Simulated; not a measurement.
C₁₀H₂₄HfN₄ (cis-HfMe2(amdMe)2) (charge +1, doublet)

Input

```
crystal:
  periodic: [false, false, false]
  atoms:
    - {symbol: Hf, position_ang: [0.301477, -0.159197, 0.551914]}
    - {symbol: C, position_ang: [-0.569248, -1.129319, 2.475518]}
    - {symbol: H, position_ang: [-1.415023, -1.801461, 2.228850]}
    - {symbol: H, position_ang: [-0.869239, -0.362047, 3.215674]}
    - {symbol: H, position_ang: [0.301103, -1.712209, 2.845740]}
    - {symbol: C, position_ang: [2.211287, 0.573614, 1.443043]}
    - {symbol: H, position_ang: [2.702082, -0.256533, 1.997910]}
    - {symbol: H, position_ang: [2.066328, 1.422624, 2.145001]}
    - {symbol: H, position_ang: [2.903532, 0.906710, 0.637557]}
    - {symbol: N, position_ang: [-1.667723, 0.928354, 0.721259]}
    - {symbol: C, position_ang: [-2.983702, 0.775392, 1.291853]}
    - {symbol: C, position_ang: [-1.172698, 2.131009, 0.359655]}
    - {symbol: C, position_ang: [-1.911798, 3.422221, 0.538801]}
    - {symbol: N, position_ang: [0.065969, 1.992370, -0.137222]}
    - {symbol: C, position_ang: [0.877043, 3.085673, -0.613363]}
    - {symbol: H, position_ang: [-3.063955, 1.248889, 2.298114]}
    - {symbol: H, position_ang: [-3.222121, -0.297641, 1.406164]}
    - {symbol: H, position_ang: [-3.766770, 1.237132, 0.650782]}
    - {symbol: H, position_ang: [-2.144449, 3.578816, 1.612768]}
    - {symbol: H, position_ang: [-2.884390, 3.383342, 0.006409]}
    - {symbol: H, position_ang: [-1.340214, 4.292259, 0.172262]}
    - {symbol: H, position_ang: [1.761092, 2.685958, -1.145861]}
    - {symbol: H, position_ang: [1.258422, 3.710497, 0.227393]}
    - {symbol: H, position_ang: [0.326566, 3.756440, -1.307614]}
    - {symbol: N, position_ang: [0.896650, -2.234370, -0.044253]}
    - {symbol: C, position_ang: [1.352574, -3.493401, 0.497103]}
    - {symbol: C, position_ang: [0.750440, -2.021479, -1.367153]}
    - {symbol: C, position_ang: [1.031346, -3.059015, -2.409853]}
    - {symbol: N, position_ang: [0.326887, -0.765968, -1.596276]}
    - {symbol: C, position_ang: [0.086743, -0.195447, -2.898777]}
    - {symbol: H, position_ang: [0.715401, -4.345799, 0.170408]}
    - {symbol: H, position_ang: [1.328580, -3.457476, 1.602366]}
    - {symbol: H, position_ang: [2.397966, -3.725116, 0.190356]}
    - {symbol: H, position_ang: [0.372874, -3.938644, -2.251510]}
    - {symbol: H, position_ang: [2.074883, -3.424013, -2.315777]}
    - {symbol: H, position_ang: [0.873803, -2.683202, -3.435277]}
    - {symbol: H, position_ang: [0.051777, 0.907993, -2.809061]}
    - {symbol: H, position_ang: [-0.894983, -0.517851, -3.315257]}
    - {symbol: H, position_ang: [0.871458, -0.459102, -3.639634]}
basis:
  gaussian: {orbitals: def2-TZVP, fitting: {mean_field: def2-universal-jkfit}, initial_orbitals: start.molden}
total_charge: 1
magnetization: {spin_polarized: true, initial_magnetization: 1}
hamiltonian: {xc: pbe0, dispersion: d4}
scf: {omitted_lower_state_checks: [starts]}
output: {orbitals: {seedname: orbitals}}
```

Command:

```sh
dft run in.yaml --threads 2 --pin off --events-out ev --progress --plain --max-ram 20480MiB --backend cuda --devices 0, --max-vram 18GiB
```

Geometry: PBE-D4/def2-SVP; core potentials replace the inner electrons of Hf.

These are results of UKS PBE0-D4/def2-TZVP, not measurements.

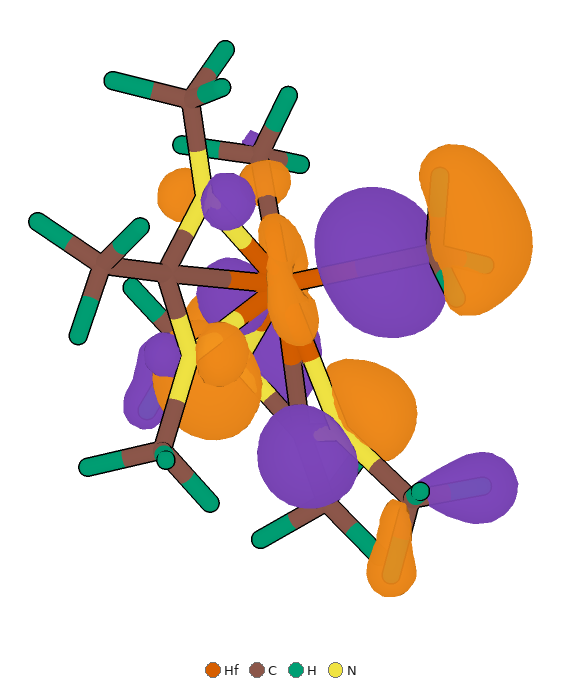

Figure 1. The HOMO−1 (α) at ±0.1 Å⁻³ᐟ² (orange and purple are the two phases), seen at an oblique angle.

**Where does this orbital lie, and at what energy?**

Its weight (Hirshfeld) is mainly on C6 (about 25 %), N10 (about 15 %), N14 (about 15 %) and Hf1 (about 15 %). Its energy is −10.35 eV.

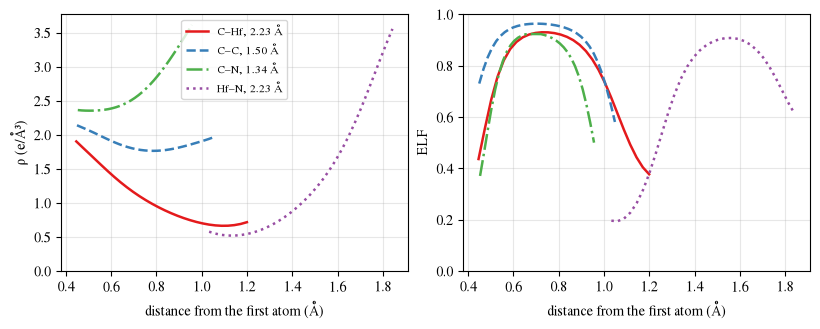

Figure 2. Electron density and electron localisation function along straight lines between neighbouring atoms. The curves leave out the atomic cores.

**Compare the contacts.**

C–Hf (2.23 Å): ρ at the midpoint is about 0.67 e/Å³; the ELF peaks at about 0.95 in the valence shell of C, 0.7 Å from its nucleus, and is about 0.50 at the midpoint.
C–C (1.50 Å): ρ at the midpoint is about 1.8 e/Å³; the ELF peaks at about 0.95 between the atoms: a covalent bond.
C–N (1.34 Å): the density is about 2.5 e/Å³ at the midpoint; the ELF peaks at about 0.90 between the atoms, as expected for a covalent bond.
Hf–N (2.23 Å): the density is about 0.52 e/Å³ at the midpoint; the ELF peaks at about 0.90 in the valence shell of N, 0.7 Å from its nucleus, and is about 0.25 at the midpoint.

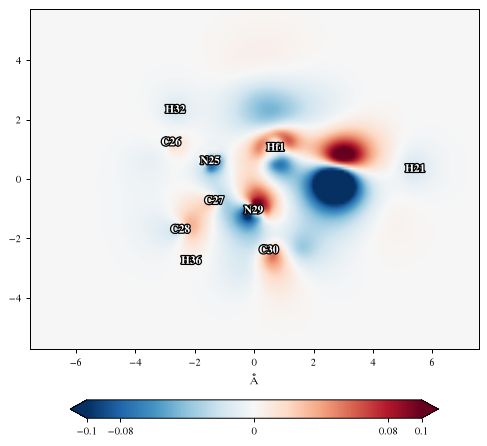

Figure 3. One frontier orbital on the plane of atoms Hf1, N29 and C27 (values in Å⁻³ᐟ²; the overall sign is arbitrary).

**Which orbital is it: HOMO (β) or LUMO (β)?**

The HOMO (β), at −9.40 eV. By Hirshfeld shares it lies mainly on N29 (about 20 %), N25 (about 20 %), N10 (about 10 %) and N14 (about 10 %).

Time and hardware: the PBE0-D4/def2-TZVP single point behind this (39 atoms in its input) took 12 s (wall time) on one NVIDIA H100 GPU, with 2 threads of AMD EPYC 7R13. The host and GPU were shared, so the time is rough. The program was a development build.
